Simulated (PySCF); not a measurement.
## Electronic structure of C$_{4}$H$_{9}$F$_{3}$Si (Si(CF3)Me3) in real space

Input file:

```
{"job": {"kind": "uv", "xc": "CAM-B3LYP", "basis": "def2-SVPD", "ip": false, "nstates": 10}, "charge": 0, "multiplicity": 1}
Si    -0.000314     0.000364    -0.112526
C      0.002042    -0.018834     1.822179
F     -1.247937    -0.022073     2.325105
F      0.625451     1.055803     2.342446
F      0.623354    -1.104580     2.320961
C      1.794737     0.008593    -0.640447
H      1.881854     0.017628    -1.738296
H      2.316925    -0.884412    -0.263884
H      2.313742     0.897191    -0.249500
C     -0.901742     1.560371    -0.620027
H     -0.938434     1.654010    -1.716825
H     -0.397233     2.452314    -0.217849
H     -1.936191     1.555096    -0.243590
C     -0.899073    -1.549943    -0.652512
H     -1.930671    -1.556462    -0.268045
H     -0.390144    -2.450446    -0.276015
H     -0.944904    -1.615200    -1.750917
```

Run with:

```sh
OMP_NUM_THREADS=1 python probes_run.py task.json out
```

Geometry: PBE0-D3(BJ)/def2-SVP.

Method: CAM-B3LYP/def2-SVPD, SCF density, gas phase (PySCF).

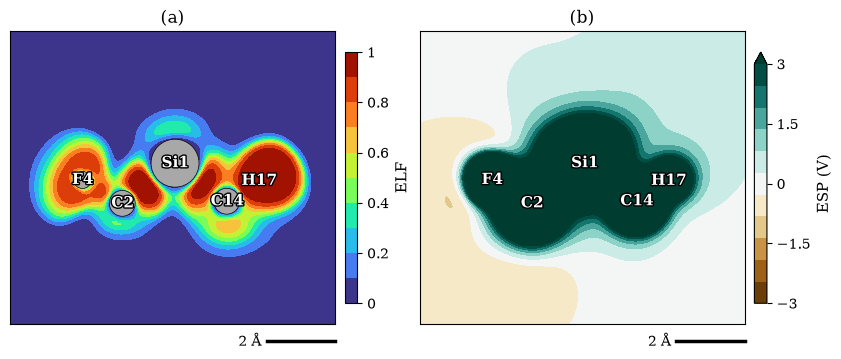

Figure 1. (a) electron localisation function; (b) electrostatic potential on the plane of atoms C2, Si1 and C14. Grey discs cover the atomic cores in the ELF map.

Q: Interpret the plot.

A:
- Atoms in the plane: Si, C, F and H.
- C–F (1.35 Å): the ELF peaks at about 0.85 between the atoms; a shared but strongly polarised pair.
- C–Si (1.87 Å): the ELF peaks at about 0.95 between the atoms, as expected for localised, covalent bonding.
- C–H (1.10 Å): the ELF climbs to about 1 towards the hydrogen, as it does in any bond to H: a covalent bond by its length.
- C–Si (1.93 Å): the ELF peaks at about 1 between the atoms; a shared electron pair.
- The ELF also peaks beside F4, away from the bonds: lone-pair regions.
- In this plane, outside the dense part of the molecule, the potential is most negative (−0.8 V) near F4.

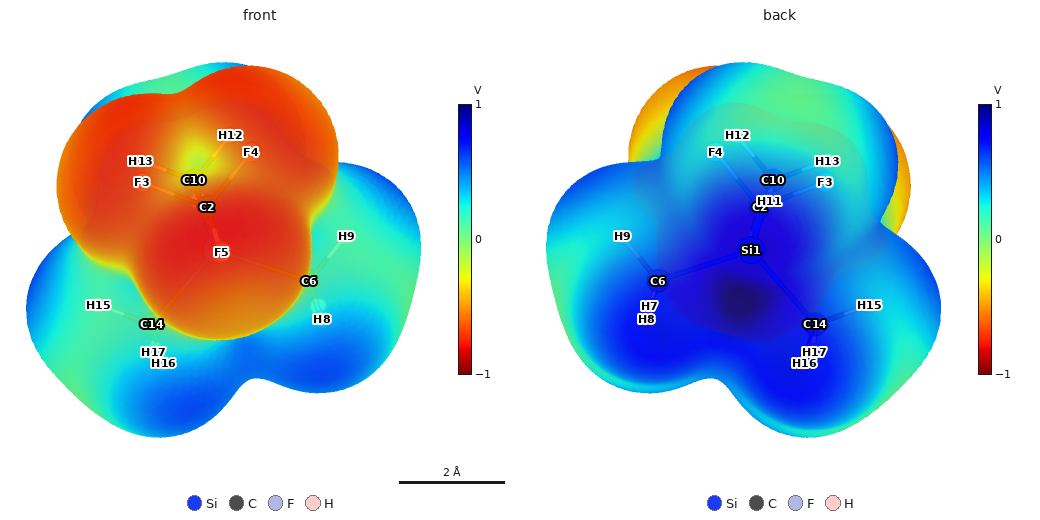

Figure 2. The molecular electrostatic potential painted on the density surface at 0.001 e/bohr³, seen from the front and from behind; red is negative and blue positive.

Q: Where is the surface potential most negative and most positive?

A: The most negative region (about −0.8 V) lies over F3, F4 and F5, the most positive (about +0.9 V) over Si1.

Q: What dipole moment does the calculation give?

A: Its dipole moment is 3.11 D.

The TDDFT CAM-B3LYP/def2-SVPD run behind this (17 atoms in its input) took 3.1 min of wall time on one thread of Intel Xeon at 2.5 GHz, with a peak memory of 1.1 GiB. The host was shared with other jobs, which can slow a run.
